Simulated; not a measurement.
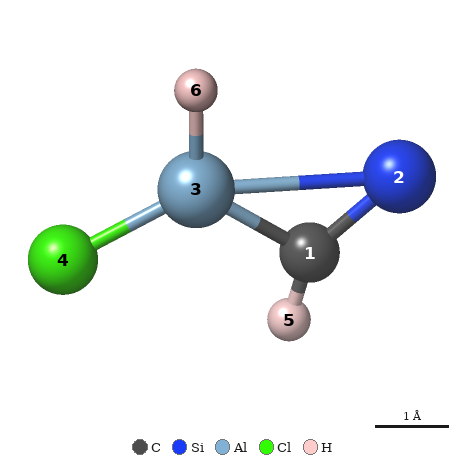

The atoms are numbered. The geometry was computed by an optimisation with PBE0-D4/def2-TZVP. No frequency run is at hand to confirm it as a minimum.

Give these bond angles: Si2–C1–Al3, Si2–C1–H5, Al3–C1–H5, C1–Si2–Al3, C1–Al3–Si2, C1–Al3–Cl4, C1–Al3–H6, Si2–Al3–Cl4, Si2–Al3–H6, Cl4–Al3–H6.

| angle | degrees |
| --- | --- |
| Si2–C1–Al3 | 102.8 |
| Si2–C1–H5 | 147.1 |
| Al3–C1–H5 | 110.1 |
| C1–Si2–Al3 | 41.9 |
| C1–Al3–Si2 | 35.3 |
| C1–Al3–Cl4 | 116.7 |
| C1–Al3–H6 | 125.5 |
| Si2–Al3–Cl4 | 152.1 |
| Si2–Al3–H6 | 90.1 |
| Cl4–Al3–H6 | 117.8 |

Cost: the PBE0-D4/def2-TZVP run behind this (6 atoms in its input) needed 30 s on 2 threads of Arm Neoverse V2. The host was shared, so the time is rough. The program was a development build.
